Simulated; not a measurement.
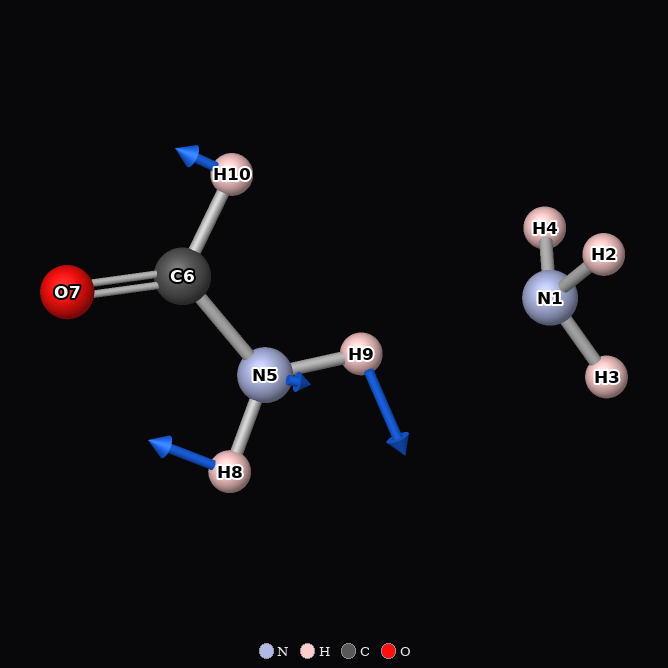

The arrows show one normal mode. Harmonic vibrations computed with RKS PBE0-D4/def2-TZVP at a stationary point of the same level.

Estimate its harmonic wavenumber.

Answer. 1114 cm⁻¹; it is mode 12 of 24 counted from the lowest.

The PBE0-D4/def2-TZVP vibrational analysis behind this (10 atoms in its input) took 34 s of wall time on 4 threads of Intel Xeon 6975P-C. The host was shared, and the program was a development build.
